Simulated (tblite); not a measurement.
Geometry relaxation, with input and output: CH11P3Si3

The run: geometry relaxation of CH11P3Si3, SMILES C[SiH]1P[SiH2]P[SiH2]P1. Method and program: GFN2-xTB geometry optimisation, gas phase (tblite 0.8.0).

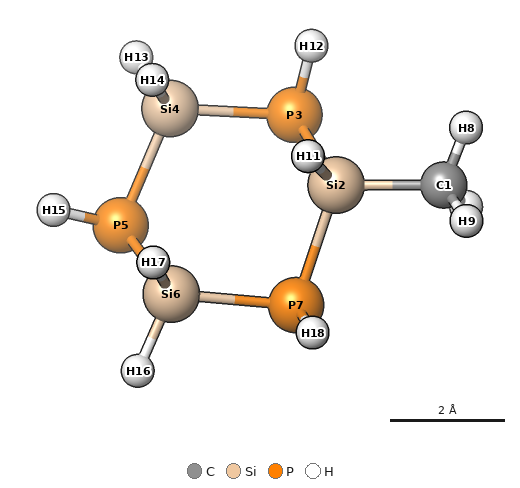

The starting structure (ball-and-stick view, seen at a tilt; atoms are numbered from 1 in the order of the input). Bond lengths as drawn: C–H 1.09 to 1.10 Å, C–Si 1.89 Å, H–P 1.38 Å, H–Si 1.46 to 1.48 Å and P–Si 2.23 to 2.26 Å.

**The input**
```
{"job": {"kind": "relax", "xc": "GFN2-xTB", "basis": "xTB"}, "charge": 0, "multiplicity": 1}
C     -3.041600     0.482600    -0.595800
Si    -1.186100     0.154900    -0.469500
P     -0.189500     1.965200     0.438000
Si     1.962600     1.463300     0.169200
P      2.452800    -0.205800     1.606300
Si     1.308600    -1.930300     0.737800
P     -0.867600    -1.518500     1.012700
H     -3.245800     1.328100    -1.250600
H     -3.572100    -0.386500    -0.976400
H     -3.468700     0.722400     0.385600
H     -0.647700    -0.177300    -1.805100
H     -0.278600     2.726300    -0.710500
H      2.739300     2.628600     0.597100
H      2.321700     1.133000    -1.220200
H      3.639300    -0.523400     0.988000
H      1.644800    -3.109400     1.555000
H      1.680900    -2.206900    -0.657700
H     -1.278600    -2.527500     0.161300
```

The first line tells a small driver script what to run in tblite; the rest is the geometry in Å.

Hardware: 1 CPU thread, shared host.

Launched with:
```bash
OMP_NUM_THREADS=1 python <driver script> task.json out
```

**Output**
```
step      E/eV     max force
  0    -557.96216    0.494
  1    -557.96951    0.170
  2    -557.97124    0.064
  3    -557.97156    0.043
  4    -557.97180    0.042
  5    -557.97198    0.049
  6    -557.97216    0.036
  7    -557.97225    0.021
  8    -557.97230    0.015
  9    -557.97234    0.017
 10    -557.97238    0.021
 11    -557.97241    0.016
 12    -557.97244    0.010
```

**Trajectory as extended XYZ (Å, eV, eV/Å), 13 frames, from step=0 to step=12**
```
18
Properties=species:S:1:pos:R:3:forces:R:3 step=0 energy=-557.96216
C    -3.0416    0.4826   -0.5958   -0.4210   0.1840   0.1820
Si   -1.1861    0.1549   -0.4695    0.2930  -0.0780   0.2160
P    -0.1895    1.9652    0.4380   -0.1900   0.0210  -0.0930
Si    1.9626    1.4633    0.1692    0.1170  -0.2080   0.1840
P     2.4528   -0.2058    1.6063   -0.1000   0.1340  -0.1620
Si    1.3086   -1.9303    0.7378    0.1180  -0.0200   0.1800
P    -0.8676   -1.5185    1.0127   -0.0870  -0.0310  -0.0870
H    -3.2458    1.3281   -1.2506   -0.0070  -0.0960   0.0220
H    -3.5721   -0.3865   -0.9764    0.0200   0.0490  -0.0180
H    -3.4687    0.7224    0.3856    0.1520  -0.0720  -0.2300
H    -0.6477   -0.1773   -1.8051    0.0110  -0.0020  -0.0740
H    -0.2786    2.7263   -0.7105    0.0120  -0.0090   0.0440
H     2.7393    2.6286    0.5971    0.0270   0.0220  -0.0220
H     2.3217    1.1330   -1.2202    0.0210   0.0080  -0.0310
H     3.6393   -0.5234    0.9880    0.0350  -0.0340   0.0020
H     1.6448   -3.1094    1.5550   -0.0330   0.0850  -0.0910
H     1.6809   -2.2069   -0.6577    0.0180  -0.0290  -0.0640
H    -1.2786   -2.5275    0.1613    0.0150   0.0760   0.0420
18
Properties=species:S:1:pos:R:3:forces:R:3 step=1 energy=-557.96951
C    -3.0476    0.4852   -0.5932   -0.0700   0.0200   0.0020
Si   -1.1819    0.1538   -0.4664    0.0850  -0.0390   0.1170
P    -0.1922    1.9655    0.4367   -0.1080   0.0120  -0.0390
Si    1.9643    1.4604    0.1719    0.0610  -0.1190   0.1050
P     2.4514   -0.2038    1.6040   -0.0470   0.0800  -0.1040
Si    1.3103   -1.9306    0.7404    0.0680   0.0060   0.0840
P    -0.8689   -1.5189    1.0114   -0.0330  -0.0260  -0.0230
H    -3.2459    1.3268   -1.2503   -0.0310  -0.0250  -0.0140
H    -3.5718   -0.3858   -0.9767   -0.0010   0.0400  -0.0130
H    -3.4665    0.7213    0.3823    0.0280  -0.0080  -0.0050
H    -0.6476   -0.1773   -1.8062    0.0010   0.0030  -0.0420
H    -0.2785    2.7261   -0.7099    0.0080   0.0040   0.0090
H     2.7397    2.6289    0.5968    0.0180   0.0040  -0.0220
H     2.3220    1.1331   -1.2207    0.0130   0.0120  -0.0030
H     3.6398   -0.5239    0.9880    0.0140  -0.0250   0.0120
H     1.6444   -3.1082    1.5537   -0.0160   0.0390  -0.0530
H     1.6811   -2.2074   -0.6586    0.0080  -0.0200  -0.0190
H    -1.2783   -2.5264    0.1619    0.0020   0.0420   0.0080
18
Properties=species:S:1:pos:R:3:forces:R:3 step=2 energy=-557.97124
C    -3.0497    0.4859   -0.5929    0.0590  -0.0150  -0.0190
Si   -1.1797    0.1529   -0.4636   -0.0060  -0.0210   0.0300
P    -0.1948    1.9658    0.4357   -0.0380   0.0050  -0.0020
Si    1.9657    1.4575    0.1744    0.0070  -0.0320   0.0290
P     2.4502   -0.2019    1.6016   -0.0040   0.0270  -0.0400
Si    1.3119   -1.9305    0.7424    0.0220   0.0230   0.0080
P    -0.8697   -1.5195    1.0108    0.0060  -0.0220   0.0230
H    -3.2466    1.3261   -1.2506   -0.0340   0.0010  -0.0250
H    -3.5718   -0.3849   -0.9770   -0.0180   0.0150  -0.0180
H    -3.4657    0.7210    0.3819   -0.0050   0.0070   0.0430
H    -0.6475   -0.1772   -1.8072   -0.0090   0.0080  -0.0070
H    -0.2783    2.7262   -0.7097    0.0060   0.0100  -0.0140
H     2.7401    2.6290    0.5963    0.0100  -0.0110  -0.0220
H     2.3223    1.1333   -1.2208    0.0070   0.0150   0.0190
H     3.6401   -0.5244    0.9883    0.0020  -0.0170   0.0180
H     1.6440   -3.1072    1.5524   -0.0010   0.0040  -0.0210
H     1.6813   -2.2078   -0.6591    0.0010  -0.0130   0.0130
H    -1.2783   -2.5254    0.1621   -0.0060   0.0160  -0.0170
18
Properties=species:S:1:pos:R:3:forces:R:3 step=3 energy=-557.97156
C    -3.0493    0.4859   -0.5930    0.0420  -0.0080  -0.0060
Si   -1.1793    0.1523   -0.4625   -0.0120  -0.0180   0.0040
P    -0.1959    1.9660    0.4355   -0.0140   0.0040   0.0040
Si    1.9661    1.4565    0.1753   -0.0140   0.0020   0.0030
P     2.4499   -0.2011    1.6005    0.0080   0.0070  -0.0110
Si    1.3126   -1.9301    0.7429    0.0070   0.0220  -0.0100
P    -0.8698   -1.5200    1.0111    0.0140  -0.0200   0.0310
H    -3.2472    1.3260   -1.2510   -0.0250  -0.0040  -0.0160
H    -3.5721   -0.3845   -0.9773   -0.0140   0.0140  -0.0140
H    -3.4656    0.7211    0.3824    0.0030   0.0030   0.0230
H    -0.6477   -0.1771   -1.8075   -0.0110   0.0090   0.0050
H    -0.2782    2.7264   -0.7098    0.0050   0.0080  -0.0160
H     2.7403    2.6289    0.5958    0.0080  -0.0150  -0.0200
H     2.3225    1.1336   -1.2205    0.0050   0.0140   0.0220
H     3.6402   -0.5248    0.9886    0.0020  -0.0150   0.0170
H     1.6439   -3.1070    1.5518    0.0030  -0.0030  -0.0130
H     1.6814   -2.2081   -0.6590    0.0000  -0.0110   0.0180
H    -1.2784   -2.5249    0.1618   -0.0070   0.0100  -0.0210
18
Properties=species:S:1:pos:R:3:forces:R:3 step=4 energy=-557.97180
C    -3.0484    0.4858   -0.5931    0.0020   0.0020   0.0040
Si   -1.1791    0.1515   -0.4617   -0.0060  -0.0140  -0.0070
P    -0.1970    1.9662    0.4354    0.0030   0.0050   0.0020
Si    1.9661    1.4558    0.1760   -0.0300   0.0260  -0.0140
P     2.4499   -0.2004    1.5995    0.0130  -0.0070   0.0160
Si    1.3132   -1.9294    0.7431   -0.0030   0.0120  -0.0140
P    -0.8695   -1.5207    1.0119    0.0130  -0.0160   0.0260
H    -3.2482    1.3257   -1.2516   -0.0120  -0.0110  -0.0030
H    -3.5726   -0.3839   -0.9779   -0.0060   0.0140  -0.0070
H    -3.4653    0.7211    0.3831    0.0140  -0.0030  -0.0040
H    -0.6480   -0.1768   -1.8076   -0.0120   0.0080   0.0120
H    -0.2780    2.7267   -0.7103    0.0040   0.0030  -0.0120
H     2.7407    2.6285    0.5951    0.0070  -0.0140  -0.0170
H     2.3227    1.1341   -1.2198    0.0040   0.0120   0.0190
H     3.6403   -0.5254    0.9892    0.0050  -0.0130   0.0130
H     1.6439   -3.1068    1.5511    0.0060  -0.0040  -0.0090
H     1.6814   -2.2086   -0.6585    0.0010  -0.0100   0.0150
H    -1.2786   -2.5243    0.1612   -0.0050   0.0080  -0.0180
18
Properties=species:S:1:pos:R:3:forces:R:3 step=5 energy=-557.97198
C    -3.0477    0.4858   -0.5932   -0.0240   0.0070   0.0060
Si   -1.1791    0.1507   -0.4612   -0.0010  -0.0080  -0.0050
P    -0.1978    1.9664    0.4353    0.0080   0.0060  -0.0030
Si    1.9655    1.4557    0.1763   -0.0330   0.0330  -0.0160
P     2.4501   -0.2000    1.5990    0.0120  -0.0110   0.0280
Si    1.3136   -1.9286    0.7431   -0.0060   0.0020  -0.0080
P    -0.8691   -1.5216    1.0130    0.0060  -0.0120   0.0150
H    -3.2491    1.3253   -1.2522   -0.0010  -0.0120   0.0060
H    -3.5730   -0.3831   -0.9784   -0.0010   0.0100  -0.0010
H    -3.4648    0.7211    0.3835    0.0190  -0.0050  -0.0170
H    -0.6485   -0.1764   -1.8075   -0.0100   0.0060   0.0110
H    -0.2777    2.7270   -0.7108    0.0030  -0.0020  -0.0070
H     2.7411    2.6279    0.5942    0.0080  -0.0100  -0.0140
H     2.3230    1.1348   -1.2190    0.0040   0.0090   0.0110
H     3.6405   -0.5261    0.9899    0.0080  -0.0110   0.0090
H     1.6440   -3.1068    1.5504    0.0070  -0.0020  -0.0090
H     1.6815   -2.2091   -0.6580    0.0020  -0.0090   0.0070
H    -1.2788   -2.5237    0.1605   -0.0010   0.0090  -0.0130
18
Properties=species:S:1:pos:R:3:forces:R:3 step=6 energy=-557.97216
C    -3.0473    0.4858   -0.5932   -0.0340   0.0060   0.0030
Si   -1.1791    0.1496   -0.4606    0.0000  -0.0010   0.0030
P    -0.1986    1.9668    0.4352    0.0050   0.0070  -0.0070
Si    1.9642    1.4562    0.1764   -0.0250   0.0240  -0.0090
P     2.4505   -0.1997    1.5990    0.0070  -0.0080   0.0300
Si    1.3140   -1.9278    0.7429   -0.0040  -0.0080   0.0020
P    -0.8686   -1.5228    1.0144   -0.0050  -0.0030  -0.0020
H    -3.2502    1.3246   -1.2526    0.0080  -0.0050   0.0100
H    -3.5736   -0.3821   -0.9790    0.0000   0.0010   0.0040
H    -3.4640    0.7210    0.3837    0.0160  -0.0040  -0.0180
H    -0.6492   -0.1759   -1.8071   -0.0060   0.0020   0.0070
H    -0.2774    2.7272   -0.7116    0.0020  -0.0060  -0.0020
H     2.7417    2.6271    0.5929    0.0090  -0.0020  -0.0080
H     2.3234    1.1356   -1.2178    0.0040   0.0040  -0.0010
H     3.6409   -0.5272    0.9908    0.0090  -0.0080   0.0050
H     1.6443   -3.1068    1.5494    0.0070   0.0010  -0.0080
H     1.6816   -2.2099   -0.6572    0.0040  -0.0080  -0.0040
H    -1.2791   -2.5229    0.1593    0.0030   0.0080  -0.0060
18
Properties=species:S:1:pos:R:3:forces:R:3 step=7 energy=-557.97225
C    -3.0475    0.4859   -0.5932   -0.0210   0.0000  -0.0020
Si   -1.1792    0.1490   -0.4602   -0.0040   0.0040   0.0080
P    -0.1990    1.9672    0.4350   -0.0030   0.0070  -0.0070
Si    1.9631    1.4569    0.1764   -0.0100   0.0090   0.0010
P     2.4508   -0.1997    1.5995    0.0020  -0.0030   0.0210
Si    1.3142   -1.9274    0.7428    0.0000  -0.0090   0.0070
P    -0.8684   -1.5236    1.0152   -0.0100   0.0030  -0.0100
H    -3.2507    1.3242   -1.2528    0.0100   0.0040   0.0070
H    -3.5739   -0.3816   -0.9793   -0.0040  -0.0080   0.0050
H    -3.4632    0.7209    0.3837    0.0080  -0.0010  -0.0080
H    -0.6497   -0.1755   -1.8068   -0.0030   0.0000   0.0040
H    -0.2772    2.7273   -0.7120    0.0000  -0.0070  -0.0030
H     2.7423    2.6266    0.5920    0.0100   0.0040  -0.0050
H     2.3237    1.1362   -1.2172    0.0030   0.0020  -0.0060
H     3.6413   -0.5279    0.9915    0.0060  -0.0050   0.0050
H     1.6446   -3.1068    1.5487    0.0080   0.0000  -0.0060
H     1.6818   -2.2105   -0.6568    0.0040  -0.0060  -0.0090
H    -1.2792   -2.5222    0.1586    0.0040   0.0060  -0.0040
18
Properties=species:S:1:pos:R:3:forces:R:3 step=8 energy=-557.97230
C    -3.0479    0.4859   -0.5933   -0.0050  -0.0050  -0.0040
Si   -1.1794    0.1488   -0.4599   -0.0070   0.0060   0.0080
P    -0.1992    1.9675    0.4348   -0.0090   0.0060  -0.0030
Si    1.9623    1.4574    0.1763    0.0030  -0.0030   0.0070
P     2.4511   -0.1997    1.6002    0.0000   0.0020   0.0090
Si    1.3143   -1.9274    0.7429    0.0020  -0.0050   0.0050
P    -0.8685   -1.5239    1.0154   -0.0090   0.0060  -0.0100
H    -3.2508    1.3241   -1.2527    0.0080   0.0090   0.0040
H    -3.5742   -0.3815   -0.9793   -0.0060  -0.0110   0.0040
H    -3.4628    0.7208    0.3835    0.0000   0.0020   0.0020
H    -0.6500   -0.1754   -1.8065   -0.0020  -0.0010   0.0030
H    -0.2771    2.7272   -0.7124   -0.0010  -0.0050  -0.0060
H     2.7427    2.6264    0.5915    0.0090   0.0060  -0.0040
H     2.3239    1.1365   -1.2170    0.0020   0.0010  -0.0060
H     3.6416   -0.5283    0.9919    0.0010  -0.0020   0.0060
H     1.6449   -3.1068    1.5482    0.0080  -0.0030  -0.0030
H     1.6819   -2.2109   -0.6568    0.0030  -0.0050  -0.0070
H    -1.2792   -2.5218    0.1581    0.0040   0.0040  -0.0040
18
Properties=species:S:1:pos:R:3:forces:R:3 step=9 energy=-557.97234
C    -3.0483    0.4858   -0.5934    0.0050  -0.0060  -0.0040
Si   -1.1797    0.1488   -0.4595   -0.0080   0.0070   0.0030
P    -0.1995    1.9678    0.4346   -0.0100   0.0040   0.0010
Si    1.9619    1.4577    0.1764    0.0110  -0.0100   0.0090
P     2.4512   -0.1997    1.6009   -0.0010   0.0030   0.0000
Si    1.3143   -1.9275    0.7430    0.0030   0.0000   0.0010
P    -0.8687   -1.5239    1.0154   -0.0050   0.0060  -0.0070
H    -3.2506    1.3242   -1.2526    0.0060   0.0100   0.0010
H    -3.5745   -0.3816   -0.9793   -0.0080  -0.0100   0.0030
H    -3.4625    0.7208    0.3834   -0.0050   0.0030   0.0070
H    -0.6503   -0.1753   -1.8063   -0.0020   0.0000   0.0040
H    -0.2770    2.7270   -0.7127   -0.0020  -0.0030  -0.0090
H     2.7432    2.6264    0.5910    0.0070   0.0050  -0.0040
H     2.3241    1.1367   -1.2170    0.0000   0.0010  -0.0020
H     3.6418   -0.5287    0.9923   -0.0020   0.0000   0.0080
H     1.6453   -3.1069    1.5479    0.0070  -0.0060  -0.0010
H     1.6821   -2.2113   -0.6569    0.0010  -0.0030  -0.0030
H    -1.2791   -2.5215    0.1577    0.0020   0.0010  -0.0060
18
Properties=species:S:1:pos:R:3:forces:R:3 step=10 energy=-557.97238
C    -3.0487    0.4856   -0.5936    0.0090  -0.0050  -0.0020
Si   -1.1801    0.1489   -0.4591   -0.0060   0.0060  -0.0030
P    -0.2000    1.9683    0.4344   -0.0060   0.0030   0.0030
Si    1.9616    1.4579    0.1767    0.0150  -0.0120   0.0080
P     2.4514   -0.1997    1.6016   -0.0030   0.0030  -0.0070
Si    1.3144   -1.9276    0.7431    0.0020   0.0040  -0.0030
P    -0.8690   -1.5239    1.0152    0.0020   0.0040  -0.0030
H    -3.2503    1.3245   -1.2524    0.0030   0.0060   0.0000
H    -3.5750   -0.3820   -0.9791   -0.0070  -0.0050   0.0020
H    -3.4622    0.7209    0.3834   -0.0090   0.0020   0.0080
H    -0.6506   -0.1752   -1.8059   -0.0020   0.0000   0.0050
H    -0.2770    2.7267   -0.7132   -0.0020  -0.0020  -0.0110
H     2.7438    2.6266    0.5905    0.0030   0.0030  -0.0040
H     2.3242    1.1369   -1.2170   -0.0020   0.0010   0.0030
H     3.6420   -0.5290    0.9929   -0.0050   0.0010   0.0090
H     1.6458   -3.1071    1.5475    0.0070  -0.0070   0.0010
H     1.6823   -2.2117   -0.6571    0.0000  -0.0010   0.0030
H    -1.2789   -2.5211    0.1572    0.0010  -0.0010  -0.0080
18
Properties=species:S:1:pos:R:3:forces:R:3 step=11 energy=-557.97241
C    -3.0490    0.4854   -0.5937    0.0060  -0.0020   0.0030
Si   -1.1805    0.1491   -0.4588   -0.0020   0.0050  -0.0060
P    -0.2005    1.9687    0.4342    0.0020   0.0020   0.0030
Si    1.9616    1.4578    0.1770    0.0130  -0.0080   0.0040
P     2.4515   -0.1996    1.6021   -0.0050   0.0000  -0.0090
Si    1.3146   -1.9276    0.7432    0.0000   0.0040  -0.0050
P    -0.8693   -1.5238    1.0150    0.0070   0.0010   0.0000
H    -3.2500    1.3248   -1.2522    0.0000   0.0000   0.0000
H    -3.5755   -0.3824   -0.9790   -0.0050   0.0010   0.0020
H    -3.4621    0.7209    0.3835   -0.0100   0.0010   0.0040
H    -0.6510   -0.1750   -1.8055   -0.0010   0.0000   0.0040
H    -0.2770    2.7265   -0.7139   -0.0020  -0.0020  -0.0100
H     2.7445    2.6267    0.5899    0.0000   0.0000  -0.0030
H     2.3243    1.1372   -1.2169   -0.0040   0.0000   0.0060
H     3.6421   -0.5294    0.9936   -0.0050   0.0030   0.0080
H     1.6464   -3.1074    1.5472    0.0050  -0.0050   0.0000
H     1.6824   -2.2121   -0.6572   -0.0010   0.0010   0.0070
H    -1.2788   -2.5207    0.1565    0.0010  -0.0010  -0.0080
18
Properties=species:S:1:pos:R:3:forces:R:3 step=12 energy=-557.97244
C    -3.0492    0.4852   -0.5938    0.0000   0.0020   0.0060
Si   -1.1808    0.1494   -0.4586    0.0020   0.0030  -0.0050
P    -0.2009    1.9691    0.4341    0.0090   0.0020  -0.0010
Si    1.9618    1.4577    0.1774    0.0070  -0.0010   0.0010
P     2.4514   -0.1995    1.6024   -0.0060  -0.0020  -0.0050
Si    1.3147   -1.9276    0.7432   -0.0010   0.0010  -0.0030
P    -0.8693   -1.5238    1.0148    0.0090  -0.0030  -0.0010
H    -3.2498    1.3250   -1.2521   -0.0010  -0.0050   0.0010
H    -3.5760   -0.3827   -0.9788   -0.0020   0.0060   0.0030
H    -3.4622    0.7210    0.3836   -0.0090   0.0000   0.0000
H    -0.6513   -0.1750   -1.8051    0.0000   0.0000   0.0020
H    -0.2771    2.7262   -0.7147   -0.0020  -0.0030  -0.0080
H     2.7450    2.6268    0.5893   -0.0010  -0.0020  -0.0020
H     2.3244    1.1374   -1.2167   -0.0050   0.0000   0.0070
H     3.6420   -0.5296    0.9943   -0.0030   0.0030   0.0070
H     1.6470   -3.1078    1.5468    0.0040  -0.0020  -0.0010
H     1.6825   -2.2125   -0.6571   -0.0010   0.0020   0.0070
H    -1.2786   -2.5205    0.1558    0.0010   0.0000  -0.0070
```

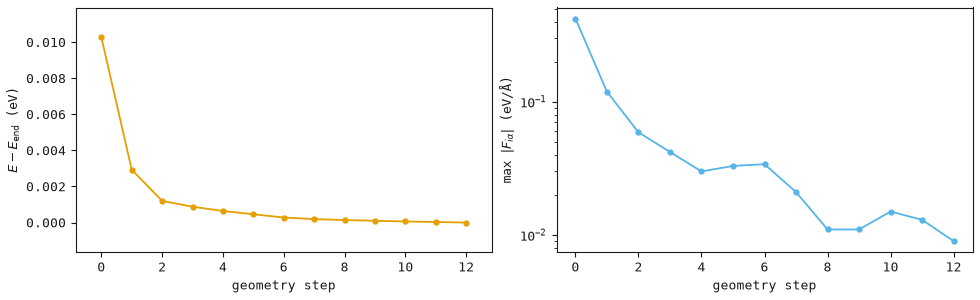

Progress of the relaxation, step by step (steps are counted from 0). The energy falls by 0.010 eV in 12 geometry steps. Largest force component: 0.42 eV/Å at the start, 0.009 eV/Å at the end. The largest move after the best rigid fit is that of Si2, 0.013 Å. By element the largest moves are Si 0.013 Å, P 0.013 Å, H 0.010 Å, C 0.008 Å. Among the contacts that change: Si4–P5 2.256 → 2.240 Å, C1–Si2 1.888 → 1.903 Å, P3–Si4 2.226 → 2.237 Å, C1–H10 1.097 → 1.087 Å. (Atoms are counted from 1 in the order of the input.)

**Summary**

```csv
quantity,value
outcome,converged
total energy,−557.9724 eV
peak memory,0.18 GiB
```
